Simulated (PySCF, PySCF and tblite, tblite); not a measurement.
# C6H10O: a path driven as ring inversion, and NMR exchange

Aim: the barrier and rate of ring inversion in C6H10O (`O=C1CCCCC1`), and what it does to NMR lines.

Programs: PySCF 2.14.0 with density-fitted response routines of our own, and tblite 0.8.0. All values are computed, except where a source is named. Atoms count from 0 throughout.

## Step 1: The starting structure

17 atoms, charge 0, multiplicity 1; geometry from: force field or distance geometry start.

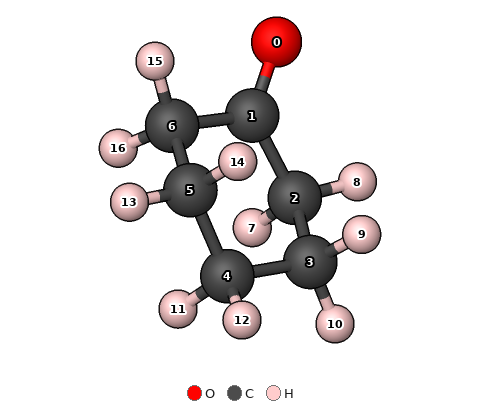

The starting geometry (oxygen red, carbon dark grey, hydrogen pink), atoms numbered.

## Step 2: GFN2-xTB relaxation, start minimum

Job settings and geometry (Å):

```
{"job": {"xc": "GFN2-xTB", "basis": "xTB", "kind": "relax"}, "charge": 0, "multiplicity": 1}
O     -0.460300    -2.402000     1.192500
C     -0.283600    -1.409000     0.472600
C     -1.415900    -0.566400    -0.013400
C     -1.099200     0.924700     0.120000
C      0.246700     1.263000    -0.495600
C      1.363400     0.422200     0.100700
C      1.097600    -1.064900    -0.046300
H     -1.601900    -0.816700    -1.061100
H     -2.321600    -0.806200     0.557600
H     -1.079000     1.181900     1.197300
H     -1.893200     1.514700    -0.336200
H      0.199700     1.095400    -1.584500
H      0.457400     2.329500    -0.338100
H      2.324900     0.672000    -0.380200
H      1.466700     0.681900     1.168900
H      1.844600    -1.638100     0.526100
H      1.146600    -1.369800    -1.090200
```

On the command line:

```bash
$ OMP_NUM_THREADS=1 python ens_run.py task.json out
```

One launch serves the whole session.

Output:

```text
step      E/eV     max force
  0    -599.08330    2.664
  1    -599.09948    3.029
  2    -599.15057    0.412
  3    -599.15286    0.165
  4    -599.15506    0.174
  5    -599.15608    0.135
  6    -599.15730    0.126
  7    -599.15839    0.115
  8    -599.15943    0.112
  9    -599.16021    0.097
 10    -599.16096    0.076
 11    -599.16182    0.115
 12    -599.16272    0.102
 13    -599.16348    0.069
 14    -599.16408    0.060
 15    -599.16461    0.097
 16    -599.16512    0.092
 17    -599.16548    0.046
 18    -599.16570    0.045
 19    -599.16589    0.056
 20    -599.16614    0.080
 21    -599.16644    0.072
 22    -599.16667    0.039
 23    -599.16682    0.027
 24    -599.16694    0.035
 25    -599.16708    0.040
 26    -599.16724    0.033
 27    -599.16737    0.024
 28    -599.16747    0.024
 29    -599.16756    0.023
 30    -599.16765    0.022
 31    -599.16772    0.018
 32    -599.16776    0.019
 33    -599.16780    0.020
 34    -599.16786    0.023
 35    -599.16794    0.024
 36    -599.16804    0.021
 37    -599.16813    0.023
 38    -599.16824    0.028
 39    -599.16839    0.030
 40    -599.16855    0.033
 41    -599.16867    0.028
 42    -599.16875    0.017
 43    -599.16880    0.016
 44    -599.16884    0.013
 45    -599.16887    0.012
 46    -599.16888    0.011
 47    -599.16889    0.008
 48    -599.16891    0.009
 49    -599.16892    0.008
 50    -599.16893    0.007
 51    -599.16894    0.007
 52    -599.16895    0.005
 53    -599.16895    0.005
 54    -599.16896    0.004
 55    -599.16896    0.002
```

Wall time 0.29 s (1 thread of Arm Neoverse V1, shared host).

Relaxing gained 0.086 eV and moved the atoms by 0.07 Å on average (rms).

## Step 3: Relaxed scan, ring torsion 5 driven

Job settings and geometry (Å):

```
{"job": {"xc": "GFN2-xTB", "basis": "xTB", "coordinate": [["t", [5, 6, 1, 2], 1.0]], "kind": "drive"}, "charge": 0, "multiplicity": 1}
O     -0.443232    -2.288548     1.331221
C     -0.278086    -1.419463     0.513626
C     -1.404348    -0.573943    -0.034019
C     -1.091661     0.914531     0.140471
C      0.245896     1.262322    -0.502762
C      1.359897     0.426506     0.116991
C      1.075644    -1.067563    -0.058127
H     -1.512402    -0.799364    -1.097958
H     -2.334038    -0.837428     0.472546
H     -1.054535     1.149838     1.206417
H     -1.892449     1.508142    -0.304996
H      0.197596     1.070613    -1.577346
H      0.458700     2.323732    -0.361441
H      2.318358     0.670276    -0.345597
H      1.435339     0.654044     1.182610
H      1.843118    -1.668796     0.431582
H      1.069205    -1.312870    -1.123125
```

Output:

```text
point  coordinate     E/eV
  0     40.700     -599.15079
  1     27.400     -599.11035
  2     13.900     -599.06144
  3      0.300     -599.01847
  4    -13.300     -598.99371
  5    -27.000     -598.98984
  6    -40.500     -599.00055
  7    -53.900     -599.03614
```

Run time: 1.2 s. Hardware: 1 thread of Arm Neoverse V1, shared host.

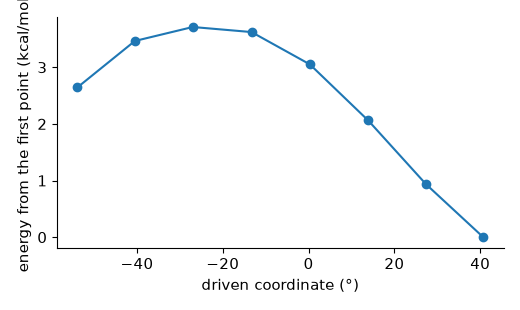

Energy along the scan.

## Step 4: Relaxed scan, ring torsion 2 driven

Job settings and geometry (Å):

```
{"job": {"xc": "GFN2-xTB", "basis": "xTB", "coordinate": [["t", [2, 3, 4, 5], 1.0]], "kind": "drive"}, "charge": 0, "multiplicity": 1}
O     -0.312207    -2.579641    -0.637558
C     -0.237547    -1.490021    -0.127787
C     -1.429599    -0.569368     0.011908
C     -1.021587     0.866472     0.327384
C      0.166832     1.243559    -0.551565
C      1.405437     0.425909    -0.166501
C      1.036256    -0.931086     0.454868
H     -2.001446    -0.615169    -0.917813
H     -2.071794    -0.977618     0.797025
H     -0.747289     0.967855     1.379005
H     -1.861628     1.537208     0.139464
H     -0.099023     1.044576    -1.592088
H      0.384017     2.308902    -0.463906
H      2.019456     0.260771    -1.052563
H      2.011591     0.981283     0.551643
H      0.862032    -0.806899     1.526421
H      1.846542    -1.648306     0.321946
```

Output:

```text
point  coordinate     E/eV
  0    -52.800     -599.03373
  1    -38.900     -599.05307
  2    -25.300     -599.05570
  3    -11.300     -599.04234
  4      2.700     -599.03192
  5     16.700     -599.03322
  6     30.600     -599.03426
  7     44.300     -599.01692
  8     58.300     -598.98518
```

It took 2.2 s on 1 thread of Arm Neoverse V1, shared host.

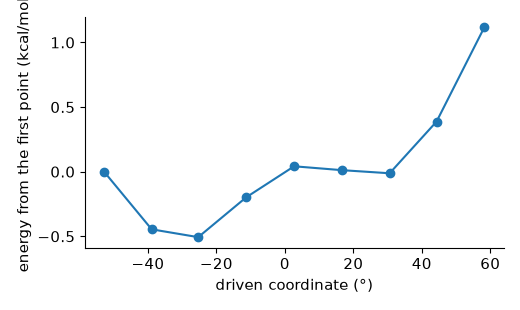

Energy along the scan.

## Step 5: Relaxed scan, ring torsion 0 driven

Job settings and geometry (Å):

```
{"job": {"xc": "GFN2-xTB", "basis": "xTB", "coordinate": [["t", [6, 1, 2, 3], 1.0]], "kind": "drive"}, "charge": 0, "multiplicity": 1}
O     -0.378669    -2.195556     1.479928
C     -0.178352    -1.365413     0.629373
C     -1.277540    -0.712500    -0.170520
C     -1.238345     0.819778    -0.049831
C      0.191634     1.353122     0.098864
C      1.192665     0.399366    -0.545863
C      1.210681    -0.903474     0.248127
H     -1.121810    -1.000724    -1.212941
H     -2.245270    -1.098992     0.150343
H     -1.830728     1.127376     0.812687
H     -1.707128     1.248377    -0.937574
H      0.265877     2.345053    -0.348789
H      0.442263     1.448511     1.157620
H      0.909721     0.215725    -1.583984
H      2.190420     0.841437    -0.549386
H      1.792193    -0.790376     1.165970
H      1.679840    -1.707526    -0.325335
```

Output:

```text
point  coordinate     E/eV
  0    -43.800     -599.02234
  1    -29.900     -598.99135
  2    -15.600     -598.99069
  3     -1.400     -599.01345
  4     12.600     -599.05671
  5     26.500     -599.10735
  6     40.200     -599.14998
  7     53.800     -599.16815
```

It took 1.2 s on 1 thread of Arm Neoverse V1, shared host.

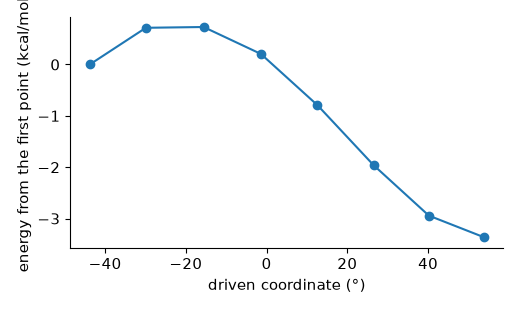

Energy along the scan.

## Step 6: Nudged elastic band, leg 1

Job settings and geometry (Å):

```
{"job": {"xc": "GFN2-xTB", "basis": "xTB", "kind": "neb"}, "charge": 0, "multiplicity": 1}
O     -0.443232    -2.288548     1.331221
C     -0.278086    -1.419463     0.513626
C     -1.404348    -0.573943    -0.034019
C     -1.091661     0.914531     0.140471
C      0.245896     1.262322    -0.502762
C      1.359897     0.426506     0.116991
C      1.075644    -1.067563    -0.058127
H     -1.512402    -0.799364    -1.097958
H     -2.334038    -0.837428     0.472546
H     -1.054535     1.149838     1.206417
H     -1.892449     1.508142    -0.304996
H      0.197596     1.070613    -1.577346
H      0.458700     2.323732    -0.361441
H      2.318358     0.670276    -0.345597
H      1.435339     0.654044     1.182610
H      1.843118    -1.668796     0.431582
H      1.069205    -1.312870    -1.123125
```

Output:

```text
image   E - E0 / eV
  0       0.0000
  1       0.0407
  2       0.1138
  3       0.1738
  4       0.1744
  5       0.1511
  6       0.1312
```

Run time: 1.1 s. Hardware: 1 thread of Arm Neoverse V1, shared host.

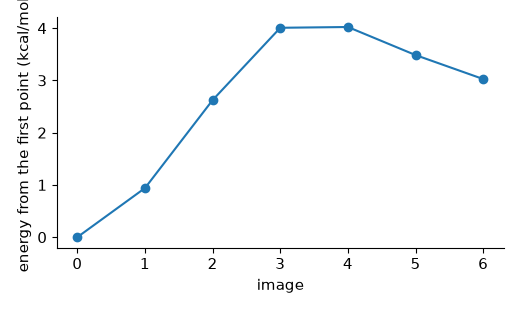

Energy along the band.

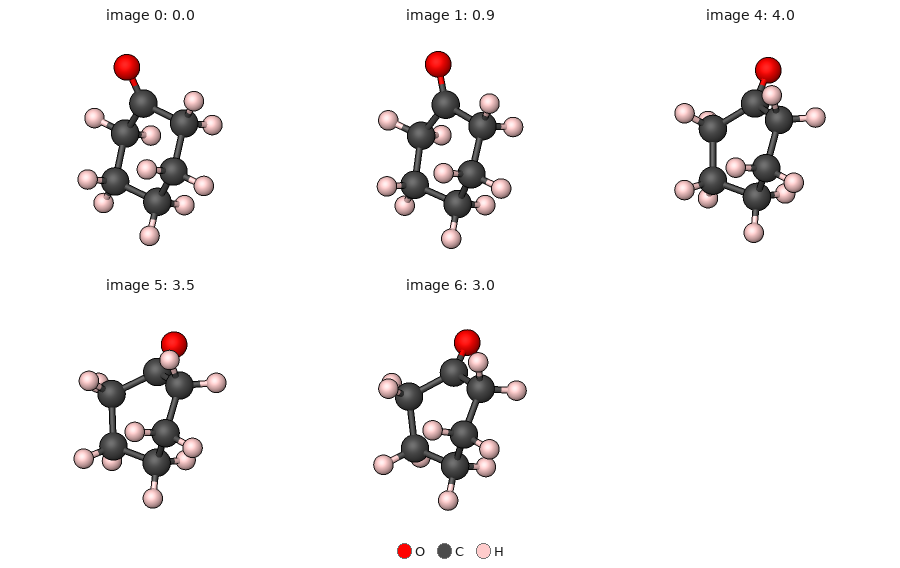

Images along the band, with energies in kcal/mol.

## Step 7: Saddle search, leg 1

Job settings and geometry (Å):

```
{"job": {"xc": "GFN2-xTB", "basis": "xTB", "kind": "saddle"}, "charge": 0, "multiplicity": 1}
O     -0.479261    -2.614109    -0.467061
C     -0.292516    -1.485146    -0.081644
C     -1.446063    -0.524719     0.100759
C     -1.034998     0.937162     0.244616
C      0.197787     1.198878    -0.611605
C      1.390920     0.479843     0.006482
C      1.095081    -1.004313     0.280326
H     -2.103128    -0.658644    -0.762699
H     -2.013885    -0.859320     0.973246
H     -0.798543     1.168999     1.285244
H     -1.861399     1.581521    -0.059917
H      0.022483     0.830573    -1.624226
H      0.405338     2.268463    -0.669092
H      2.251521     0.558089    -0.659115
H      1.655252     0.985998     0.937279
H      1.207769    -1.212187     1.348033
H      1.803641    -1.651087    -0.240628
```

Output:

```text
step      E/eV     max force
  0    -598.99456   0.0583
  1    -598.99103   0.1653
  2    -598.99331   0.0381
  3    -598.99204   0.0749
  4    -598.99284   0.0305
  5    -598.99220   0.0152
  6    -598.99134   0.0369
  7    -598.99186   0.0112
  8    -598.99140   0.0168
  9    -598.99098   0.0267
 10    -598.99061   0.0306
 11    -598.99027   0.0216
 12    -598.98979   0.0349
 13    -598.98960   0.0364
 14    -598.98963   0.0105
 15    -598.98963   0.0010
lowest wavenumbers (cm-1): -103.4 67.3 296.2 398.3 422.0 467.5
```

Wall time 2.7 s (1 thread of Arm Neoverse V1, shared host).

Point group C1; 1 imaginary mode, 103i cm⁻¹, carried by C6, H15, H16, O0. Steps downhill from it reached both ends.

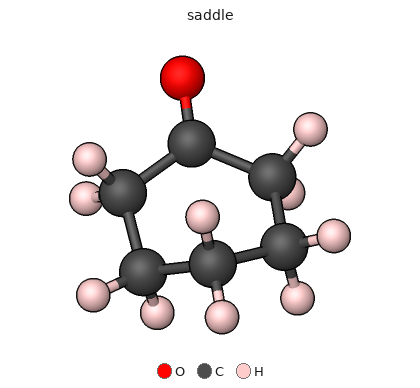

The saddle point.

## Step 8: Nudged elastic band, leg 3

Job settings and geometry (Å):

```
{"job": {"xc": "GFN2-xTB", "basis": "xTB", "kind": "neb"}, "charge": 0, "multiplicity": 1}
O     -0.391585    -2.718369     0.468778
C     -0.223876    -1.542425     0.264647
C     -1.315553    -0.625393    -0.235059
C     -1.113966     0.796974     0.277689
C      0.195913     1.402138    -0.242832
C      1.266348     0.328376    -0.475143
C      1.097978    -0.844894     0.484761
H     -1.281106    -0.637957    -1.328158
H     -2.285299    -1.025573     0.065563
H     -1.104346     0.772644     1.369341
H     -1.956165     1.421422    -0.024422
H      0.014780     1.930750    -1.180198
H      0.557341     2.137240     0.478198
H      1.199559    -0.048676    -1.497725
H      2.259515     0.763884    -0.355061
H      1.112702    -0.487314     1.518233
H      1.907370    -1.569004     0.378110
```

Output:

```text
image   E - E0 / eV
  0       0.0000
  1       0.0240
  2       0.0232
  3       0.0277
  4       0.0329
  5       0.0266
  6       0.0213
```

Run time: 1.1 s. Hardware: 1 thread of Arm Neoverse V1, shared host.

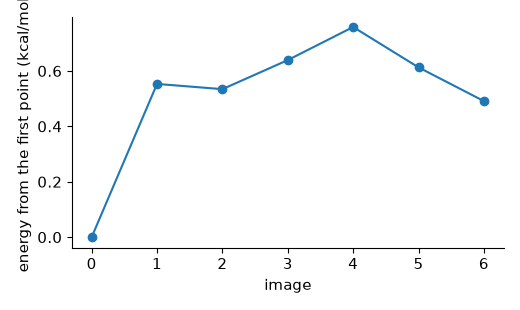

Energy along the band.

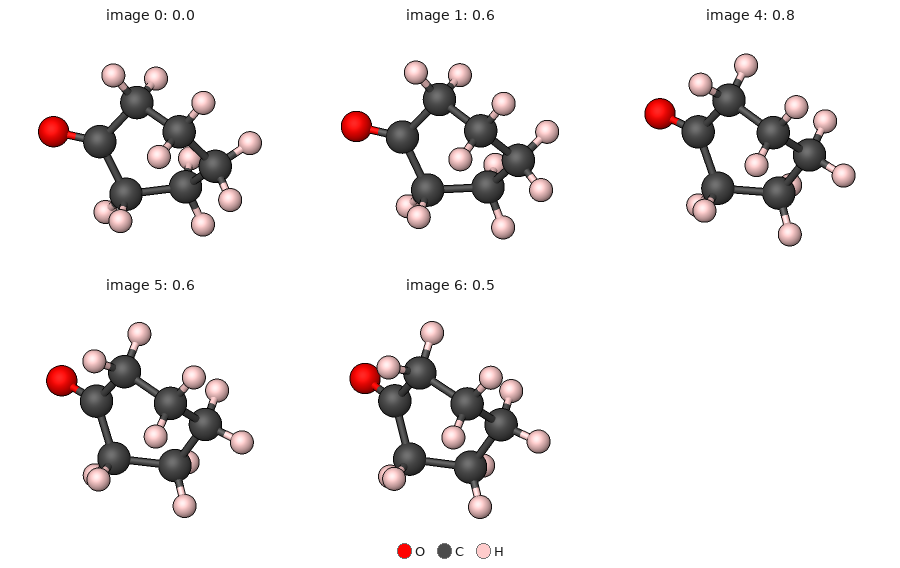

Images along the band, with energies in kcal/mol.

## Step 9: Saddle search, leg 3

Job settings and geometry (Å):

```
{"job": {"xc": "GFN2-xTB", "basis": "xTB", "kind": "saddle"}, "charge": 0, "multiplicity": 1}
O     -0.385486    -2.474886     1.124382
C     -0.186300    -1.456595     0.509240
C     -1.286745    -0.684697    -0.174753
C     -1.210867     0.833566     0.032223
C      0.226992     1.376766     0.025798
C      1.203207     0.361323    -0.558488
C      1.197938    -0.879774     0.322526
H     -1.188897    -0.912400    -1.240126
H     -2.253427    -1.067077     0.156782
H     -1.689495     1.086988     0.978987
H     -1.792780     1.308860    -0.759404
H      0.270778     2.310665    -0.535874
H      0.542763     1.597315     1.047839
H      0.918463     0.107548    -1.581129
H      2.208230     0.786220    -0.591951
H      1.579341    -0.629106     1.316887
H      1.846284    -1.664717    -0.072940
```

Output:

```text
step      E/eV     max force
  0    -599.02609   0.0376
  1    -599.03056   0.0884
  2    -599.02856   0.0255
  3    -599.03077   0.0415
  4    -599.03185   0.0658
  5    -599.03211   0.0652
  6    -599.03232   0.0482
  7    -599.03234   0.0153
  8    -599.03235   0.0014
lowest wavenumbers (cm-1): -57.3 113.7 285.0 395.0 423.2 488.2
```

Wall time 2.1 s (1 thread of Arm Neoverse V1, shared host).

Point group C1; 1 imaginary mode, 57i cm⁻¹, carried by C4, O0, C6, H12. Steps downhill from it reached both ends.

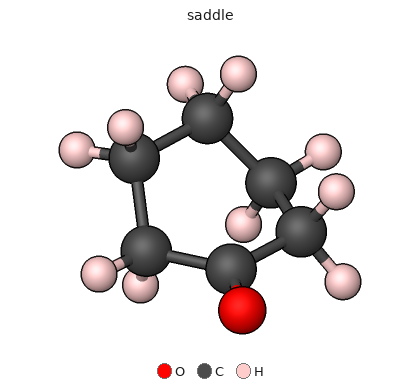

The saddle point.

## Step 10: Nudged elastic band, leg 4

Job settings and geometry (Å):

```
{"job": {"xc": "GFN2-xTB", "basis": "xTB", "kind": "neb"}, "charge": 0, "multiplicity": 1}
O     -0.379238    -2.193913     1.477313
C     -0.179416    -1.363504     0.626917
C     -1.279804    -0.707315    -0.168918
C     -1.234287     0.825428    -0.054429
C      0.196700     1.352655     0.102797
C      1.194992     0.399718    -0.547128
C      1.210127    -0.906771     0.240978
H     -1.130588    -1.000482    -1.211002
H     -2.247301    -1.089176     0.158143
H     -1.831540     1.139963     0.802166
H     -1.693789     1.252667    -0.947641
H      0.275204     2.347817    -0.336995
H      0.444185     1.438601     1.163144
H      0.910080     0.222222    -1.585837
H      2.193908     0.839060    -0.549406
H      1.796528    -0.800833     1.156636
H      1.672769    -1.710353    -0.338437
```

Output:

```text
image   E - E0 / eV
  0       0.0000
  1       0.0155
  2       0.0118
  3       0.0395
  4       0.0475
  5      -0.0482
  6      -0.1313
```

Wall time 3.5 s (1 thread of Arm Neoverse V1, shared host); peak memory 0.2 GiB.

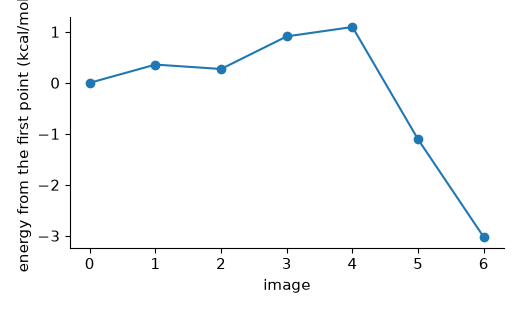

Energy along the band.

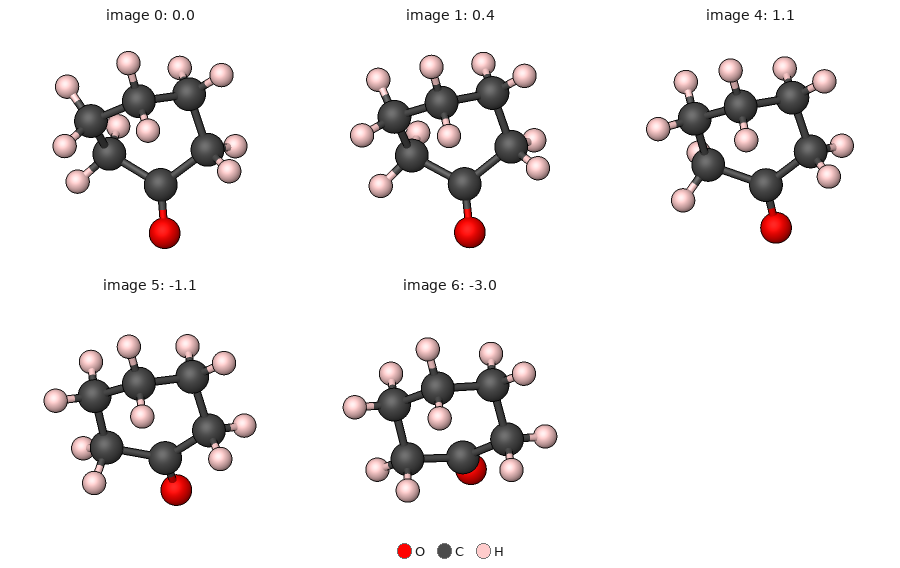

Images along the band, with energies in kcal/mol.

[end of part 1 of 4]
